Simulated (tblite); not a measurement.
Frequency calculation, with input and output: C$_{5}$H$_{12}$BNO

The run: frequency calculation of C$_{5}$H$_{12}$BNO, SMILES C#[N+][BH2-]OCCCC. Method and program: GFN2-xTB harmonic vibrations, gas phase (tblite 0.8.0).

It belongs to a series of runs on one base structure; here: terminal C group replaced by H.

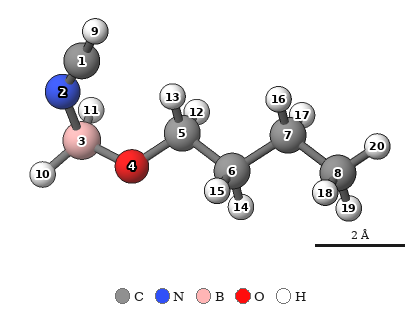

**Figure 1.** The structure (ball-and-stick view, seen at a tilt; atoms are numbered from 1 in the order of the input). Bond lengths as drawn: B–H 1.18 to 1.20 Å, B–N 1.59 Å, B–O 1.43 Å, C–C 1.52 to 1.53 Å, C–H 1.06 to 1.12 Å, C–N 1.15 Å and C–O 1.38 Å.

Input
```
{"job": {"kind": "ir", "xc": "GFN2-xTB", "basis": "xTB"}, "charge": 0, "multiplicity": 1}
C      2.919792     0.877111     1.341305
N      3.328576     0.510798     0.329998
B      2.880271    -0.229906    -1.002141
O      1.508947     0.151974    -1.109433
C      0.603884    -0.277644    -0.158985
C     -0.817936     0.134029    -0.538355
C     -1.835951    -0.316909     0.504607
C     -3.256364     0.078795     0.120735
H      2.631774     1.249965     2.285828
H      3.518091     0.219241    -1.884937
H      3.101982    -1.367702    -0.701077
H      0.657827    -1.370751    -0.020327
H      0.859971     0.181121     0.830503
H     -1.056195    -0.306807    -1.507680
H     -0.850077     1.219328    -0.651892
H     -1.584094     0.126376     1.471841
H     -1.780016    -1.402404     0.614913
H     -3.338781     1.158812     0.023194
H     -3.534162    -0.371508    -0.829329
H     -3.962688    -0.253241     0.878196
```

The first line tells a small driver script what to run in tblite; the rest is the geometry in Å.

Run on 1 CPU thread, shared host.

Run as:
```bash
OMP_NUM_THREADS=1 python <driver script> task.json out
```

Output
```
mode    cm-1     km/mol
  1      41.8      9.29
  2      59.4      2.73
  3      97.3      9.75
  4     123.1      1.20
  5     152.1      5.87
  6     222.8      3.69
  7     232.0      1.21
  8     283.4     45.64
  9     301.9     21.81
 10     346.7     12.04
 11     384.7     12.22
 12     461.5      0.41
 13     520.6     19.56
 14     638.9     11.78
 15     686.1     12.20
 16     776.9      8.28
 17     839.5      2.87
 18     849.4     32.37
 19     886.4     64.30
 20     939.9      4.83
 21     949.3      4.80
 22     964.2     40.77
 23    1010.7    129.86
 24    1067.0      8.05
 25    1103.7      1.98
 26    1129.1     34.91
 27    1135.2     39.16
 28    1166.3     28.40
 29    1172.1     49.19
 30    1224.9      2.36
 31    1268.8      2.82
 32    1272.3      4.49
 33    1288.6      3.60
 34    1353.9      7.28
 35    1378.0     32.59
 36    1415.6      0.53
 37    1489.9      2.10
 38    1493.5      0.54
 39    1499.7      1.23
 40    1502.6      2.76
 41    1506.6      1.54
 42    2169.5    155.90
 43    2373.6    180.40
 44    2574.8    154.10
 45    2613.4    123.57
 46    2828.1     76.28
 47    2956.8     31.54
 48    2976.0     19.98
 49    2984.4     66.78
 50    2996.7     34.37
 51    3034.5     55.33
 52    3035.8     49.18
 53    3041.4     31.12
 54    3311.1     72.77
```

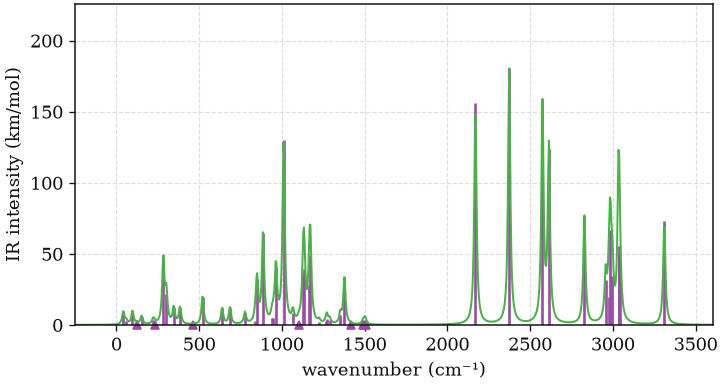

**Figure 2.** Harmonic infrared spectrum, unscaled: sticks (degenerate modes added up, dark ones marked on the axis) with a Lorentzian envelope of 16 cm⁻¹ full width, scaled to the tallest stick. 54 modes from 42 to 3311 cm⁻¹, none imaginary. The strongest line is at 2374 cm⁻¹ (180 km/mol).

Results in brief

- outcome: converged
- total energy: −680.8229 eV
- zero-point energy: 103.1190 kcal/mol
- wall time: 0.65 s
- peak memory: 0.18 GiB

Hardware used: one thread of Arm Neoverse V1. The machine was shared with other jobs.
